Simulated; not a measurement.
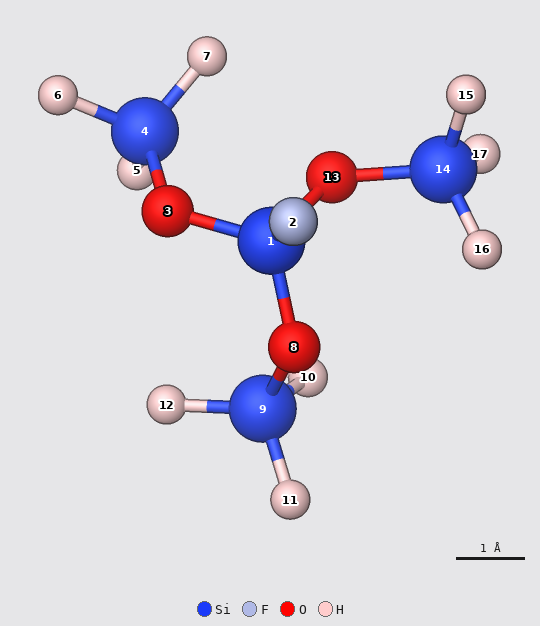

*The structure as given in the input (ball-and-stick view, seen at a tilt; atoms are numbered from 1 in the order of the input).*

# Run report: Si₄H₉O₃F, molecular dynamics (part 1 of 2)

Si₄H₉O₃F, computed with RKS PBE0-D4/STO-3G.

It belongs to a series of runs on one base structure; here: dynamics from the last frame of an earlier run. Figures and captions count atoms from 1; the log counts them from 0 in places.

### Input file
```yaml
crystal:
  periodic: [false, false, false]
  atoms:
    - { symbol: Si, position_ang: [-0.102996, -0.132858, 0.452053] }
    - { symbol: F, position_ang: [0.191919, 0.101001, 2.022584] }
    - { symbol: O, position_ang: [1.255792, 0.102945, -0.464408] }
    - { symbol: Si, position_ang: [1.947613, -1.114015, -1.374222] }
    - { symbol: H, position_ang: [1.374371, -1.123829, -2.710387] }
    - { symbol: H, position_ang: [3.349452, -0.778763, -1.509113] }
    - { symbol: H, position_ang: [1.876981, -2.457226, -0.827343] }
    - { symbol: O, position_ang: [-1.329609, 0.900684, 0.184231] }
    - { symbol: Si, position_ang: [-1.830064, 1.323348, -1.360999] }
    - { symbol: H, position_ang: [-2.36441, 0.159554, -2.048862] }
    - { symbol: H, position_ang: [-2.880764, 2.300975, -1.199718] }
    - { symbol: H, position_ang: [-0.744764, 1.867245, -2.158156] }
    - { symbol: O, position_ang: [-0.487277, -1.709379, 0.114163] }
    - { symbol: Si, position_ang: [-1.645297, -2.506279, 1.0296] }
    - { symbol: H, position_ang: [-1.045428, -3.211946, 2.129259] }
    - { symbol: H, position_ang: [-2.660512, -1.625696, 1.536445] }
    - { symbol: H, position_ang: [-2.254639, -3.470094, 0.144234] }
basis:
  gaussian: { orbitals: STO-3G }
hamiltonian:
  xc: pbe0
  dispersion: d4
md:
  timestep: 0.5
  n_steps: 92
  ensemble: nve
  temperature: 400.0
  initial_velocities: maxwell_boltzmann
  seed: 922057
  masses: [{ species: H, mass: 2.014 }]
```

Launched with:
```bash
dft run input.yaml --threads 1 --pin off --max-ram 2048MiB --backend cpu --events-out ev --progress --plain --runs-dir out
```

### The program's output
```
Engine: dft, x86_64-unknown-linux-gnu
Functional definition: PBE0
  parameter a = 0.25
  parameter kappa = 0.804
  parameter beta = 0.06672455060314922
  exchange = (1 - a)*pbe_x(kappa = kappa, mu = beta*pi^2/3) + a*exact_x
  correlation = pbe_c(beta = beta)
898 factors; integrals over basis functions are off by at most 1.3e-5 eV
mean field evaluation 1: about -40001.4965 eV, gradient 4.4e1 eV
mean field evaluation 2: about -40003.4672 eV, gradient 3.9e1 eV
mean field evaluation 4: about -40007.9302 eV, gradient 1.0e0 eV
mean field evaluation 8: about -40007.9198 eV, gradient 3.6e-2 eV
mean field -40007.91983933 eV, -1470.2639357534 hartree, gradient 3.3e-5 eV, S^2 0.000000; 0 other end points of the search recorded, 0 dependent functions left out
the calculation of the forces begins
reference -40007.91986095 eV, -1470.2639365479 hartree; 49, 49 occupied and 16, 16 virtual orbitals, 898 factors
md step     0: t =     0.00 fs  T =   400.0 K  F+E_penalty+E_count = -40008.38746536 eV  E_kin = 0.775560 eV  conserved = -40007.61190537 eV  (23 SCF iters)
these checks for a lower state are left out or cut short: starts, cluster_reference, orbital_swaps, neighbouring_geometries, increment
898 factors; integrals over basis functions are off by at most 1.2e-5 eV
mean field evaluation 16: about -40007.9307 eV, gradient 1.1e-3 eV
mean field -40007.91641734 eV, -1470.2638099976 hartree, gradient 8.6e-5 eV, S^2 0.000000; 0 other end points of the search recorded, 0 dependent functions left out
the calculation of the forces begins
reference -40007.91643898 eV, -1470.2638107929 hartree; 49, 49 occupied and 16, 16 virtual orbitals, 898 factors
md step     1: t =     0.50 fs  T =   398.1 K  F+E_penalty+E_count = -40008.38369499 eV  E_kin = 0.771856 eV  conserved = -40007.61183893 eV  (24 SCF iters)
[... from here on the SCF iterations and repeated set-up lines of each step are left out, up to the last step ...]
md step     2: t =     1.00 fs  T =   390.2 K  F+E_penalty+E_count = -40008.36824522 eV  E_kin = 0.756534 eV  conserved = -40007.61171166 eV  (24 SCF iters)
md step     3: t =     1.50 fs  T =   377.3 K  F+E_penalty+E_count = -40008.34302977 eV  E_kin = 0.731486 eV  conserved = -40007.61154384 eV  (24 SCF iters)
md step     4: t =     2.00 fs  T =   360.7 K  F+E_penalty+E_count = -40008.31063649 eV  E_kin = 0.699281 eV  conserved = -40007.61135512 eV  (24 SCF iters)
md step     5: t =     2.50 fs  T =   341.9 K  F+E_penalty+E_count = -40008.27400682 eV  E_kin = 0.662841 eV  conserved = -40007.61116557 eV  (24 SCF iters)
md step     6: t =     3.00 fs  T =   322.4 K  F+E_penalty+E_count = -40008.23612611 eV  E_kin = 0.625135 eV  conserved = -40007.61099085 eV  (21 SCF iters)
md step     7: t =     3.50 fs  T =   303.7 K  F+E_penalty+E_count = -40008.19975953 eV  E_kin = 0.588915 eV  conserved = -40007.61084454 eV  (21 SCF iters)
md step     8: t =     4.00 fs  T =   287.0 K  F+E_penalty+E_count = -40008.16723399 eV  E_kin = 0.556498 eV  conserved = -40007.61073612 eV  (20 SCF iters)
md step     9: t =     4.50 fs  T =   273.1 K  F+E_penalty+E_count = -40008.14028024 eV  E_kin = 0.529609 eV  conserved = -40007.61067135 eV  (21 SCF iters)
md step    10: t =     5.00 fs  T =   262.7 K  F+E_penalty+E_count = -40008.11993460 eV  E_kin = 0.509282 eV  conserved = -40007.61065278 eV  (21 SCF iters)
md step    11: t =     5.50 fs  T =   255.7 K  F+E_penalty+E_count = -40008.10649883 eV  E_kin = 0.495820 eV  conserved = -40007.61067922 eV  (21 SCF iters)
md step    12: t =     6.00 fs  T =   252.1 K  F+E_penalty+E_count = -40008.09955721 eV  E_kin = 0.488811 eV  conserved = -40007.61074632 eV  (21 SCF iters)
md step    13: t =     6.50 fs  T =   251.3 K  F+E_penalty+E_count = -40008.09804557 eV  E_kin = 0.487198 eV  conserved = -40007.61084739 eV  (21 SCF iters)
md step    14: t =     7.00 fs  T =   252.4 K  F+E_penalty+E_count = -40008.10036678 eV  E_kin = 0.489394 eV  conserved = -40007.61097257 eV  (21 SCF iters)
md step    15: t =     7.50 fs  T =   254.5 K  F+E_penalty+E_count = -40008.10455375 eV  E_kin = 0.493443 eV  conserved = -40007.61111056 eV  (22 SCF iters)
md step    16: t =     8.00 fs  T =   256.4 K  F+E_penalty+E_count = -40008.10846899 eV  E_kin = 0.497224 eV  conserved = -40007.61124461 eV  (22 SCF iters)
md step    17: t =     8.50 fs  T =   257.2 K  F+E_penalty+E_count = -40008.11005310 eV  E_kin = 0.498695 eV  conserved = -40007.61135836 eV  (21 SCF iters)
md step    18: t =     9.00 fs  T =   255.9 K  F+E_penalty+E_count = -40008.10759681 eV  E_kin = 0.496162 eV  conserved = -40007.61143530 eV  (22 SCF iters)
md step    19: t =     9.50 fs  T =   252.0 K  F+E_penalty+E_count = -40008.10001936 eV  E_kin = 0.488564 eV  conserved = -40007.61145560 eV  (22 SCF iters)
md step    20: t =    10.00 fs  T =   245.4 K  F+E_penalty+E_count = -40008.08713548 eV  E_kin = 0.475727 eV  conserved = -40007.61140841 eV  (23 SCF iters)
md step    21: t =    10.50 fs  T =   236.5 K  F+E_penalty+E_count = -40008.06982778 eV  E_kin = 0.458537 eV  conserved = -40007.61129069 eV  (22 SCF iters)
md step    22: t =    11.00 fs  T =   226.4 K  F+E_penalty+E_count = -40008.05007834 eV  E_kin = 0.438966 eV  conserved = -40007.61111257 eV  (22 SCF iters)
md step    23: t =    11.50 fs  T =   216.6 K  F+E_penalty+E_count = -40008.03079090 eV  E_kin = 0.419891 eV  conserved = -40007.61089970 eV  (22 SCF iters)
md step    24: t =    12.00 fs  T =   208.7 K  F+E_penalty+E_count = -40008.01537734 eV  E_kin = 0.404686 eV  conserved = -40007.61069089 eV  (21 SCF iters)
md step    25: t =    12.50 fs  T =   204.6 K  F+E_penalty+E_count = -40008.00714755 eV  E_kin = 0.396617 eV  conserved = -40007.61053097 eV  (22 SCF iters)
md step    26: t =    13.00 fs  T =   205.4 K  F+E_penalty+E_count = -40008.00861810 eV  E_kin = 0.398160 eV  conserved = -40007.61045860 eV  (22 SCF iters)
md step    27: t =    13.50 fs  T =   211.7 K  F+E_penalty+E_count = -40008.02091710 eV  E_kin = 0.410422 eV  conserved = -40007.61049548 eV  (21 SCF iters)
md step    28: t =    14.00 fs  T =   223.2 K  F+E_penalty+E_count = -40008.04345737 eV  E_kin = 0.432820 eV  conserved = -40007.61063780 eV  (22 SCF iters)
md step    29: t =    14.50 fs  T =   238.9 K  F+E_penalty+E_count = -40008.07399031 eV  E_kin = 0.463132 eV  conserved = -40007.61085834 eV  (22 SCF iters)
md step    30: t =    15.00 fs  T =   256.8 K  F+E_penalty+E_count = -40008.10902568 eV  E_kin = 0.497912 eV  conserved = -40007.61111372 eV  (21 SCF iters)
md step    31: t =    15.50 fs  T =   275.0 K  F+E_penalty+E_count = -40008.14449766 eV  E_kin = 0.533141 eV  conserved = -40007.61135648 eV  (22 SCF iters)
md step    32: t =    16.00 fs  T =   291.4 K  F+E_penalty+E_count = -40008.17649438 eV  E_kin = 0.564946 eV  conserved = -40007.61154796 eV  (21 SCF iters)
md step    33: t =    16.50 fs  T =   304.4 K  F+E_penalty+E_count = -40008.20187318 eV  E_kin = 0.590208 eV  conserved = -40007.61166474 eV  (21 SCF iters)
md step    34: t =    17.00 fs  T =   313.0 K  F+E_penalty+E_count = -40008.21865193 eV  E_kin = 0.606953 eV  conserved = -40007.61169843 eV  (21 SCF iters)
md step    35: t =    17.50 fs  T =   316.9 K  F+E_penalty+E_count = -40008.22615090 eV  E_kin = 0.614496 eV  conserved = -40007.61165534 eV  (21 SCF iters)
md step    36: t =    18.00 fs  T =   316.3 K  F+E_penalty+E_count = -40008.22491167 eV  E_kin = 0.613360 eV  conserved = -40007.61155137 eV  (21 SCF iters)
md step    37: t =    18.50 fs  T =   312.1 K  F+E_penalty+E_count = -40008.21646211 eV  E_kin = 0.605055 eV  conserved = -40007.61140702 eV  (20 SCF iters)
md step    38: t =    19.00 fs  T =   305.2 K  F+E_penalty+E_count = -40008.20299948 eV  E_kin = 0.591756 eV  conserved = -40007.61124384 eV  (21 SCF iters)
md step    39: t =    19.50 fs  T =   297.1 K  F+E_penalty+E_count = -40008.18705027 eV  E_kin = 0.575969 eV  conserved = -40007.61108156 eV  (21 SCF iters)
md step    40: t =    20.00 fs  T =   288.9 K  F+E_penalty+E_count = -40008.17115195 eV  E_kin = 0.560214 eV  conserved = -40007.61093751 eV  (21 SCF iters)
md step    41: t =    20.50 fs  T =   282.0 K  F+E_penalty+E_count = -40008.15757993 eV  E_kin = 0.546756 eV  conserved = -40007.61082404 eV  (21 SCF iters)
md step    42: t =    21.00 fs  T =   277.2 K  F+E_penalty+E_count = -40008.14814068 eV  E_kin = 0.537391 eV  conserved = -40007.61074951 eV  (24 SCF iters)
md step    43: t =    21.50 fs  T =   275.1 K  F+E_penalty+E_count = -40008.14403189 eV  E_kin = 0.533314 eV  conserved = -40007.61071818 eV  (21 SCF iters)
md step    44: t =    22.00 fs  T =   276.0 K  F+E_penalty+E_count = -40008.14576999 eV  E_kin = 0.535040 eV  conserved = -40007.61072984 eV  (21 SCF iters)
md step    45: t =    22.50 fs  T =   279.7 K  F+E_penalty+E_count = -40008.15318245 eV  E_kin = 0.542401 eV  conserved = -40007.61078186 eV  (22 SCF iters)
md step    46: t =    23.00 fs  T =   286.0 K  F+E_penalty+E_count = -40008.16545130 eV  E_kin = 0.554583 eV  conserved = -40007.61086869 eV  (22 SCF iters)
md step    47: t =    23.50 fs  T =   294.1 K  F+E_penalty+E_count = -40008.18120268 eV  E_kin = 0.570220 eV  conserved = -40007.61098268 eV  (22 SCF iters)
md step    48: t =    24.00 fs  T =   303.0 K  F+E_penalty+E_count = -40008.19863187 eV  E_kin = 0.587518 eV  conserved = -40007.61111435 eV  (22 SCF iters)
md step    49: t =    24.50 fs  T =   311.7 K  F+E_penalty+E_count = -40008.21565914 eV  E_kin = 0.604406 eV  conserved = -40007.61125312 eV  (22 SCF iters)
md step    50: t =    25.00 fs  T =   319.1 K  F+E_penalty+E_count = -40008.23011018 eV  E_kin = 0.618724 eV  conserved = -40007.61138584 eV  (22 SCF iters)
md step    51: t =    25.50 fs  T =   324.1 K  F+E_penalty+E_count = -40008.23992505 eV  E_kin = 0.628426 eV  conserved = -40007.61149859 eV  (21 SCF iters)
md step    52: t =    26.00 fs  T =   325.9 K  F+E_penalty+E_count = -40008.24338607 eV  E_kin = 0.631810 eV  conserved = -40007.61157623 eV  (22 SCF iters)
md step    53: t =    26.50 fs  T =   323.8 K  F+E_penalty+E_count = -40008.23935702 eV  E_kin = 0.627753 eV  conserved = -40007.61160407 eV  (22 SCF iters)
md step    54: t =    27.00 fs  T =   317.7 K  F+E_penalty+E_count = -40008.22750820 eV  E_kin = 0.615938 eV  conserved = -40007.61157049 eV  (21 SCF iters)
md step    55: t =    27.50 fs  T =   307.9 K  F+E_penalty+E_count = -40008.20848678 eV  E_kin = 0.597016 eV  conserved = -40007.61147088 eV  (21 SCF iters)
md step    56: t =    28.00 fs  T =   295.4 K  F+E_penalty+E_count = -40008.18397624 eV  E_kin = 0.572666 eV  conserved = -40007.61131061 eV  (21 SCF iters)
md step    57: t =    28.50 fs  T =   281.3 K  F+E_penalty+E_count = -40008.15659129 eV  E_kin = 0.545483 eV  conserved = -40007.61110871 eV  (20 SCF iters)
md step    58: t =    29.00 fs  T =   267.5 K  F+E_penalty+E_count = -40008.12956843 eV  E_kin = 0.518671 eV  conserved = -40007.61089693 eV  (21 SCF iters)
md step    59: t =    29.50 fs  T =   255.6 K  F+E_penalty+E_count = -40008.10626528 eV  E_kin = 0.495551 eV  conserved = -40007.61071476 eV  (21 SCF iters)
md step    60: t =    30.00 fs  T =   247.0 K  F+E_penalty+E_count = -40008.08954762 eV  E_kin = 0.478947 eV  conserved = -40007.61060046 eV  (21 SCF iters)
md step    61: t =    30.50 fs  T =   242.7 K  F+E_penalty+E_count = -40008.08120357 eV  E_kin = 0.470624 eV  conserved = -40007.61057977 eV  (20 SCF iters)
md step    62: t =    31.00 fs  T =   242.9 K  F+E_penalty+E_count = -40008.08154864 eV  E_kin = 0.470891 eV  conserved = -40007.61065756 eV  (21 SCF iters)
md step    63: t =    31.50 fs  T =   246.8 K  F+E_penalty+E_count = -40008.08934701 eV  E_kin = 0.478529 eV  conserved = -40007.61081762 eV  (21 SCF iters)
md step    64: t =    32.00 fs  T =   253.3 K  F+E_penalty+E_count = -40008.10207392 eV  E_kin = 0.491049 eV  conserved = -40007.61102459 eV  (21 SCF iters)
md step    65: t =    32.50 fs  T =   260.6 K  F+E_penalty+E_count = -40008.11645391 eV  E_kin = 0.505218 eV  conserved = -40007.61123569 eV  (23 SCF iters)
md step    66: t =    33.00 fs  T =   267.0 K  F+E_penalty+E_count = -40008.12911675 eV  E_kin = 0.517705 eV  conserved = -40007.61141208 eV  (21 SCF iters)
md step    67: t =    33.50 fs  T =   271.1 K  F+E_penalty+E_count = -40008.13720469 eV  E_kin = 0.525678 eV  conserved = -40007.61152621 eV  (22 SCF iters)
md step    68: t =    34.00 fs  T =   271.9 K  F+E_penalty+E_count = -40008.13880718 eV  E_kin = 0.527241 eV  conserved = -40007.61156639 eV  (22 SCF iters)
md step    69: t =    34.50 fs  T =   269.0 K  F+E_penalty+E_count = -40008.13316323 eV  E_kin = 0.521628 eV  conserved = -40007.61153486 eV  (22 SCF iters)
md step    70: t =    35.00 fs  T =   262.6 K  F+E_penalty+E_count = -40008.12064391 eV  E_kin = 0.509200 eV  conserved = -40007.61144389 eV  (22 SCF iters)
md step    71: t =    35.50 fs  T =   253.4 K  F+E_penalty+E_count = -40008.10256897 eV  E_kin = 0.491256 eV  conserved = -40007.61131256 eV  (22 SCF iters)
md step    72: t =    36.00 fs  T =   242.3 K  F+E_penalty+E_count = -40008.08092132 eV  E_kin = 0.469760 eV  conserved = -40007.61116123 eV  (22 SCF iters)
md step    73: t =    36.50 fs  T =   230.6 K  F+E_penalty+E_count = -40008.05802689 eV  E_kin = 0.447018 eV  conserved = -40007.61100897 eV  (22 SCF iters)
md step    74: t =    37.00 fs  T =   219.4 K  F+E_penalty+E_count = -40008.03624769 eV  E_kin = 0.425375 eV  conserved = -40007.61087314 eV  (22 SCF iters)
md step    75: t =    37.50 fs  T =   209.9 K  F+E_penalty+E_count = -40008.01771519 eV  E_kin = 0.406950 eV  conserved = -40007.61076554 eV  (22 SCF iters)
md step    76: t =    38.00 fs  T =   202.9 K  F+E_penalty+E_count = -40008.00413121 eV  E_kin = 0.393437 eV  conserved = -40007.61069413 eV  (21 SCF iters)
md step    77: t =    38.50 fs  T =   199.1 K  F+E_penalty+E_count = -40007.99663523 eV  E_kin = 0.385973 eV  conserved = -40007.61066251 eV  (22 SCF iters)
md step    78: t =    39.00 fs  T =   198.6 K  F+E_penalty+E_count = -40007.99573988 eV  E_kin = 0.385069 eV  conserved = -40007.61067080 eV  (22 SCF iters)
md step    79: t =    39.50 fs  T =   201.5 K  F+E_penalty+E_count = -40008.00132557 eV  E_kin = 0.390610 eV  conserved = -40007.61071598 eV  (22 SCF iters)
md step    80: t =    40.00 fs  T =   207.3 K  F+E_penalty+E_count = -40008.01268464 eV  E_kin = 0.401891 eV  conserved = -40007.61079318 eV  (22 SCF iters)
md step    81: t =    40.50 fs  T =   215.4 K  F+E_penalty+E_count = -40008.02860125 eV  E_kin = 0.417706 eV  conserved = -40007.61089560 eV  (22 SCF iters)
md step    82: t =    41.00 fs  T =   225.1 K  F+E_penalty+E_count = -40008.04745967 eV  E_kin = 0.436444 eV  conserved = -40007.61101554 eV  (22 SCF iters)
md step    83: t =    41.50 fs  T =   235.3 K  F+E_penalty+E_count = -40008.06737236 eV  E_kin = 0.456228 eV  conserved = -40007.61114422 eV  (22 SCF iters)
md step    84: t =    42.00 fs  T =   245.0 K  F+E_penalty+E_count = -40008.08632705 eV  E_kin = 0.475055 eV  conserved = -40007.61127204 eV  (22 SCF iters)
md step    85: t =    42.50 fs  T =   253.2 K  F+E_penalty+E_count = -40008.10235113 eV  E_kin = 0.490964 eV  conserved = -40007.61138676 eV  (22 SCF iters)
md step    86: t =    43.00 fs  T =   259.0 K  F+E_penalty+E_count = -40008.11370012 eV  E_kin = 0.502224 eV  conserved = -40007.61147587 eV  (24 SCF iters)
md step    87: t =    43.50 fs  T =   261.8 K  F+E_penalty+E_count = -40008.11905963 eV  E_kin = 0.507534 eV  conserved = -40007.61152611 eV  (22 SCF iters)
md step    88: t =    44.00 fs  T =   261.1 K  F+E_penalty+E_count = -40008.11775124 eV  E_kin = 0.506225 eV  conserved = -40007.61152584 eV  (22 SCF iters)
md step    89: t =    44.50 fs  T =   257.1 K  F+E_penalty+E_count = -40008.10990974 eV  E_kin = 0.498443 eV  conserved = -40007.61146689 eV  (22 SCF iters)
md step    90: t =    45.00 fs  T =   250.3 K  F+E_penalty+E_count = -40008.09659044 eV  E_kin = 0.485240 eV  conserved = -40007.61135027 eV  (21 SCF iters)
md step    91: t =    45.50 fs  T =   241.7 K  F+E_penalty+E_count = -40008.07974457 eV  E_kin = 0.468557 eV  conserved = -40007.61118733 eV  (20 SCF iters)
these checks for a lower state are left out or cut short: starts, cluster_reference, orbital_swaps, neighbouring_geometries, increment
898 factors; integrals over basis functions are off by at most 1.9e-5 eV
mean field -40007.61718184 eV, -1470.2528132957 hartree, gradient 1.7e-5 eV, S^2 0.000000; 0 other end points of the search recorded, 0 dependent functions left out
the calculation of the forces begins
reference -40007.61720383 eV, -1470.2528141039 hartree; 49, 49 occupied and 16, 16 virtual orbitals, 898 factors
898 factors; integrals over basis functions are off by at most 1.9e-5 eV
mean field -40007.61718184 eV, -1470.2528132957 hartree, gradient 1.7e-5 eV, S^2 0.000000; 1 other end points of the search recorded, 0 dependent functions left out
the calculation of the forces begins
reference -40007.61720383 eV, -1470.2528141039 hartree; 49, 49 occupied and 16, 16 virtual orbitals, 898 factors
md step    92: t =    46.00 fs  T =   232.6 K  F+E_penalty+E_count = -40008.06202270 eV  E_kin = 0.451021 eV  conserved = -40007.61100218 eV  (23 SCF iters)
```

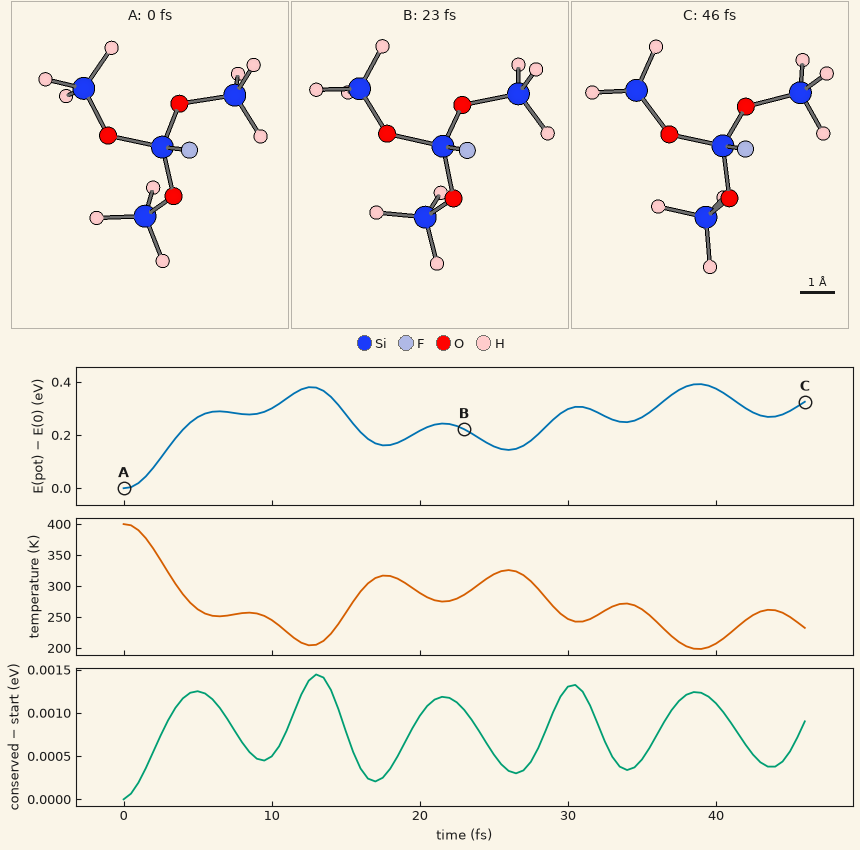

*Frames of the molecular dynamics (ball-and-stick, seen at a tilt) above the curves, on which the letters mark them.*

The trajectory kept here has 93 frames over 46 fs. The temperature starts at 400 K, ranges from 199 to 400 K and averages 259 K over the second half. The potential energy ends 0.325 eV above its first value. The conserved quantity stays within 0.0014 eV. After an unweighted best fit of the last frame on the first, the root-mean-square displacement is 0.39 Å, and H7 has moved furthest (0.68 Å).

Timing: the PBE0-D4/STO-3G dynamics run behind this (17 atoms in its input) took 11 min on one thread of Intel Xeon Platinum 8259CL (Skylake/Cascade Lake), with a peak memory of 0.21 GiB. The host was shared with other jobs. The program was a development build.
